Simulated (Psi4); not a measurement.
## Run report: CsF, excited-state calculation

- system: CsF, SMILES [F][Cs]
- method: TDA (PBE)/def2-TZVPD, RKS, core potentials def2 (Psi4 1.11)

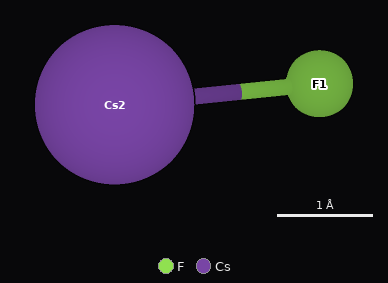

**Figure 1.** The structure as given in the input (ball-and-stick view, seen at a tilt; atoms are numbered from 1 in the order of the input). Sticks mark near contacts. Bond lengths as drawn: Cs–F 2.35 Å.

## Results in brief

| quantity | value |
| --- | --- |
| outcome | converged |
| total energy | −120.014286 hartree |
| basis functions | 72 |
| HOMO | −4.95 eV |
| LUMO | −1.25 eV |
| dipole moment | 7.37 D |
| lowest excitation | 3.73 eV |
| hardware | 1 thread of Intel Xeon (Sapphire Rapids), 64 GiB of memory available, shared host |
| wall time | 9 s |
| peak memory | 0.46 GiB |

## Input (job.inp)
```python
memory 1.6 GB

molecule m {
  F      0.000000     0.000000     0.000000
  Cs     0.000000     0.000000     2.345351
  units angstrom
  symmetry c1
}

set basis def2-TZVPD
set puream true
set scf_type pk
set dft_radial_points 99
set dft_spherical_points 590
set save_jk true

from psi4.driver.procrouting.response.scf_response import tdscf_excitations
result, w = energy("pbe", return_wfn=True)
states = tdscf_excitations(w, states=5, tda=True)
```

Run as:
```bash
psi4 job.inp job.out -n 1
```

## Log
```
Psi4 1.11 release

   => Loading Basis Set <=

    Name: DEF2-TZVPD
    Role: ORBITAL
    Keyword: BASIS

    !!!  WARNING: ECP capability is in beta. Please check occupations closely.  !!!

         ---------------------------------------------------------
                                   SCF
                              RKS Reference
                        1 Threads,   1525 MiB Core
         ---------------------------------------------------------

  ==> Geometry <==

    Molecular point group: c1
    Full point group: C_inf_v

    Geometry (in Angstrom), charge = 0, multiplicity = 1:

       Center              X                  Y                   Z               Mass
    ------------   -----------------  -----------------  -----------------  -----------------
         F            0.000000000000     0.000000000000    -2.052021223611    18.998403162730
         CS           0.000000000000     0.000000000000     0.293329776389   132.905451961000

  Running in c1 symmetry.

  Rotational constants: A = ************  B =      0.18437  C =      0.18437 [cm^-1]
  Rotational constants: A = ************  B =   5527.26649  C =   5527.26649 [MHz]
  Nuclear repulsion =   18.275880268782796

  Charge       = 0
  Multiplicity = 1
  Electrons    = 18
  Nalpha       = 9
  Nbeta        = 9

  ==> Algorithm <==

  SCF Algorithm Type is PK.
  DIIS enabled.
  MOM disabled.
  Fractional occupation disabled.
  Guess Type is SAD.
  Energy threshold   = 1.00e-06
  Density threshold  = 1.00e-06
  Integral threshold = 1.00e-12

  ==> Primary Basis <==

  Basis Set: DEF2-TZVPD
    Blend: DEF2-TZVPD
    Number of shells: 26
    Number of basis functions: 72
    Number of Cartesian functions: 81
    Spherical Harmonics?: true
    Max angular momentum: 3

  Core potential: DEF2-TZVPD
    Number of shells: 4
    Number of ECP primitives: 10
    Number of ECP core electrons: 46
    Max angular momentum: 3

  ==> DFT Potential <==

   => LibXC <=

    Version 7.1.2

   => Composite Functional: PBE <=

    PBE GGA Exchange-Correlation Functional

    Deriv               =              1
    GGA                 =           TRUE
    Meta                =          FALSE

    Exchange Hybrid     =          FALSE
    MP2 Hybrid          =          FALSE

   => Exchange Functionals <=

    1.0000     XC_GGA_X_PBE

   => Correlation Functionals <=

    1.0000     XC_GGA_C_PBE

   => LibXC Density Thresholds  <==

    XC_GGA_C_PBE:  1.00E-12
    XC_GGA_X_PBE:  1.00E-15

   => Molecular Quadrature <=

    Radial Scheme          =       TREUTLER
    Pruning Scheme         =           NONE
    Nuclear Scheme         =       TREUTLER

    Blocking Scheme        =         OCTREE
    BS radius alpha        =              1
    Pruning alpha          =              1
    Radial Points          =             99
    Spherical Points       =            590
    Total Points           =         111202
    Total Blocks           =            963
    Max Points             =            256
    Max Functions          =             72
    Weights Tolerance      =       1.00E-15

  ==> Integral Setup <==

  Using in-core PK algorithm.
   Calculation information:
      Number of atoms:                   2
      Number of AO shells:              26
      Number of primitives:             40
      Number of atomic orbitals:        81
      Number of basis functions:        72

      Integral cutoff                 1.00e-12
      Number of threads:                 1

  Performing in-core PK
  Using 6909012 doubles for integral storage.
  We computed 61063 shell quartets total.
  Whereas there are 61776 unique shell quartets.

  ==> DiskJK: Disk-Based J/K Matrices <==

    J tasked:                  Yes
    K tasked:                   No
    wK tasked:                  No
    Memory [MiB]:              947
    Schwarz Cutoff:          1E-12

  Cached 100.0% of DFT collocation blocks in 0.192 [GiB].

  Minimum eigenvalue in the overlap matrix is 4.4183180599E-03.
  Reciprocal condition number of the overlap matrix is 9.7814425350E-04.
    Using symmetric orthogonalization.

  ==> Pre-Iterations <==

  SCF Guess: Superposition of Atomic Densities via on-the-fly atomic UHF (no occupation information).

   -------------------------
    Irrep   Nso     Nmo
   -------------------------
     A         72      72
   -------------------------
    Total      72      72
   -------------------------

  ==> Iterations <==

                        Total Energy        Delta E     RMS |[F,P]|

   @RKS iter SAD:  -119.35502186688123   -1.19355e+02   0.00000e+00
   @RKS iter   1:  -119.82319739045667   -4.68176e-01   9.87527e-03 ADIIS/DIIS
   @RKS iter   2:  -107.62249638631452    1.22007e+01   3.19114e-02 ADIIS/DIIS
   @RKS iter   3:  -119.96864747524356   -1.23462e+01   3.64811e-03 ADIIS/DIIS
   @RKS iter   4:  -120.00979903289880   -4.11516e-02   1.11637e-03 ADIIS/DIIS
   @RKS iter   5:  -120.01145884656755   -1.65981e-03   1.21977e-03 ADIIS/DIIS
   @RKS iter   6:  -120.01426174542266   -2.80290e-03   8.55202e-05 DIIS
   @RKS iter   7:  -120.01428609969541   -2.43543e-05   1.32957e-05 DIIS
   @RKS iter   8:  -120.01428640400422   -3.04309e-07   2.54190e-06 DIIS
   @RKS iter   9:  -120.01428641527259   -1.12684e-08   4.71427e-07 DIIS
  Energy and wave function converged.

  ==> Post-Iterations <==

   Electrons on quadrature grid:
      Ntotal   =   17.9999952122 ; deviation = -4.788e-06

    Orbital Energies [Eh]
    ---------------------

    Doubly Occupied:

       1A    -24.064331     2A     -0.958787     3A     -0.863356
       4A     -0.466790     5A     -0.466790     6A     -0.452696
       7A     -0.190060     8A     -0.190060     9A     -0.181958

    Virtual:

      10A     -0.046035    11A     -0.001341    12A     -0.001341
      13A      0.002468    14A      0.016873    15A      0.016873
      16A      0.029515    17A      0.032792    18A      0.032792
      19A      0.040811    20A      0.059730    21A      0.059730
      22A      0.061316    23A      0.061319    24A      0.065132
      25A      0.088120    26A      0.088120    27A      0.111507
      28A      0.185295    29A      0.188687    30A      0.188687
      31A      0.295243    32A      0.330456    33A      0.330456
      34A      0.335299    35A      0.335300    36A      0.346346
      37A      0.435301    38A      0.466646    39A      0.466646
      40A      0.532388    41A      0.532389    42A      0.649165
      43A      0.650321    44A      0.650321    45A      0.748771
      46A      0.800890    47A      0.800890    48A      1.091959
      49A      1.127935    50A      2.300499    51A      2.300505
      52A      2.341054    53A      2.341054    54A      2.358948
      55A      3.350512    56A      3.350512    57A      3.494678
      58A      4.089248    59A      6.895450    60A      6.895450
      61A      6.897091    62A      6.897171    63A      6.902935
      64A      6.902935    65A      6.910768    66A      8.447237
      67A      8.447429    68A      8.478201    69A      8.478201
      70A      8.490937    71A     19.971851    72A     56.610830

    Final Occupation by Irrep:
              A
    DOCC [     9 ]
    NA   [     9 ]
    NB   [     9 ]

  @RKS Final Energy:  -120.01428641527259

   => Energetics <=

    Nuclear Repulsion Energy =             18.2758802687827959
    One-Electron Energy =                -211.1996620737199066
    Two-Electron Energy =                  86.5622048140668312
    DFT Exchange-Correlation Energy =     -13.6527094244023175
    Empirical Dispersion Energy =           0.0000000000000000
    VV10 Nonlocal Energy =                  0.0000000000000000
    Total Energy =                       -120.0142864152725934

Computation Completed

Properties will be evaluated at   0.000000,   0.000000,   0.000000 [a0]

Properties computed using the SCF density matrix

 Multipole Moments:

 ------------------------------------------------------------------------------------
     Multipole            Electronic (a.u.)      Nuclear  (a.u.)        Total (a.u.)
 ------------------------------------------------------------------------------------

 L = 1.  Multiply by 2.5417464519 to convert [e a0] to [Debye]
 Dipole X            :         -0.0000000            0.0000000           -0.0000000
 Dipole Y            :          0.0000000            0.0000000            0.0000000
 Dipole Z            :         32.8092499          -29.9110066            2.8982433
 Magnitude           :                                                    2.8982433

 ------------------------------------------------------------------------------------

	total time  =          3 seconds =       0.05 minutes

******************************************************************************************
**********                               WARNING                                **********
**********       The names of excited state variables changed between 1.5       **********
**********     and 1.6. For a quick solution, remove the symmetry specifier     **********
**********   from the variable name. For full details, see 'Notes on Psivars'   **********
**********                        in the documentation.                         **********
******************************************************************************************

         ---------------------------------------------------------
                         TDSCF excitation energies
         ---------------------------------------------------------

  ==> Options <==

     Residual threshold  : 1.0000e-04
     Initial guess       : denominators
     Reference           : RHF
     Solver type         : TDA (Davidson)

  ==> Requested Excitations <==

      5 singlet states with A symmetry

  ==> Seeking the lowest 5 singlet states with A symmetry

                         Generalized Davidson Solver

  ==> Options <==

    Max number of iterations        = 60
    Eigenvector tolerance           = 1.0000e-04
    Max number of expansion vectors = 1000

  => Iterations <=
                           Max[D[value]]     Max[|R|]   # vectors
  DavidsonSolver iter   1:   1.79817e-01  4.32782e-02     20
  DavidsonSolver iter   2:   1.68155e-03  1.00764e-02     25
  DavidsonSolver iter   3:   5.56774e-05  1.33004e-03     30
  DavidsonSolver iter   4:   1.65581e-06  1.60744e-04     33
  DavidsonSolver iter   5:   1.50637e-08  1.49186e-05     34      Converged

******************************************************************************************
**********                               WARNING                                **********
**********  Length-gauge rotatory strengths are **NOT** gauge-origin invariant  **********
******************************************************************************************

                                    Excitation Energy         Total Energy        Oscillator Strength             Rotatory Strength
     #   Sym: GS->ES (Trans)        au              eV              au          au (length)    au (velocity)    au (length)    au (velocity)
    ---- -------------------- --------------- --------------- --------------- --------------- --------------- --------------- ---------------
     1        A->A (1 A)       0.13696         3.72681        -119.87733       0.0367          0.0181          0.0000          0.0000
     2        A->A (1 A)       0.14397         3.91754        -119.87032       0.0011          0.0007         -0.0000          0.0000
     3        A->A (1 A)       0.14397         3.91754        -119.87032       0.0011          0.0007          0.0000         -0.0000
     4        A->A (1 A)       0.17961         4.88733        -119.83468       0.0034          0.0008         -0.0000         -0.0000
     5        A->A (1 A)       0.17961         4.88733        -119.83468       0.0034          0.0008          0.0000          0.0000

Contributing excitations
Only contributions with abs(coeff) > 1.00e-01 will be printed:

Excited State    1 (1 A):   0.13696 au   332.68 nm f = 0.0367
  Sums of squares: Xssq =  1.000000e+00
      9a  ->  10a    -0.997198 (99.440%)

Excited State    2 (1 A):   0.14397 au   316.48 nm f = 0.0011
  Sums of squares: Xssq =  1.000000e+00
      7a  ->  10a     0.923067 (85.205%)
      8a  ->  10a     0.384277 (14.767%)

Excited State    3 (1 A):   0.14397 au   316.48 nm f = 0.0011
  Sums of squares: Xssq =  1.000000e+00
      7a  ->  10a    -0.384277 (14.767%)
      8a  ->  10a     0.923067 (85.205%)

Excited State    4 (1 A):   0.17961 au   253.69 nm f = 0.0034
  Sums of squares: Xssq =  1.000000e+00
      9a  ->  11a    -0.992118 (98.430%)
      9a  ->  12a     0.122516 ( 1.501%)

Excited State    5 (1 A):   0.17961 au   253.69 nm f = 0.0034
  Sums of squares: Xssq =  1.000000e+00
      9a  ->  11a    -0.122516 ( 1.501%)
      9a  ->  12a    -0.992118 (98.430%)

******************************************************************************************
**********                               WARNING                                **********
**********       The names of excited state variables changed between 1.5       **********
**********     and 1.6. For a quick solution, remove the symmetry specifier     **********
**********   from the variable name. For full details, see 'Notes on Psivars'   **********
**********                        in the documentation.                         **********
******************************************************************************************

    Psi4 run time: 0:00:07.72
```

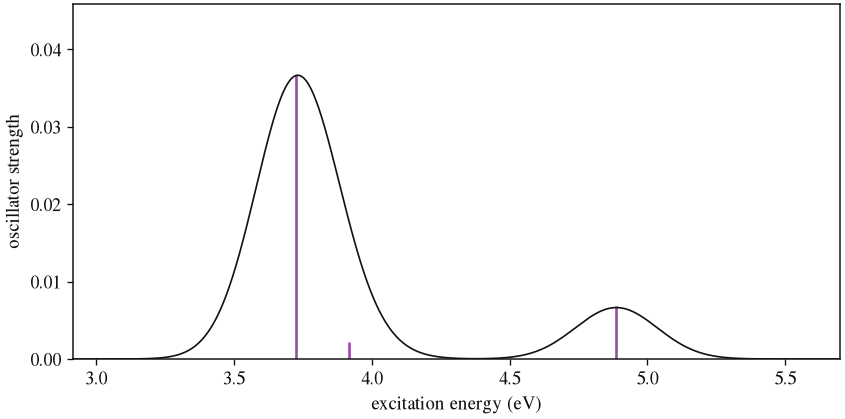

**Figure 2.** Computed excitations as sticks (degenerate states added up, dark ones marked on the axis), with a Gaussian envelope of 0.35 eV full width at half maximum, scaled to the tallest. Of the 5 states the lowest lies at 3.73 eV (f = 0.037); the strongest line is at 3.73 eV, or 333 nm (f = 0.037).

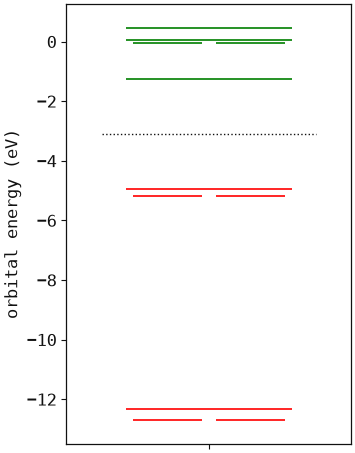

**Figure 3.** Orbital energies near the frontier; the dotted line parts filled from empty levels, and levels within 0.02 eV of each other stand side by side. Highest filled −4.95 eV, lowest empty −1.25 eV, 3.70 eV apart.
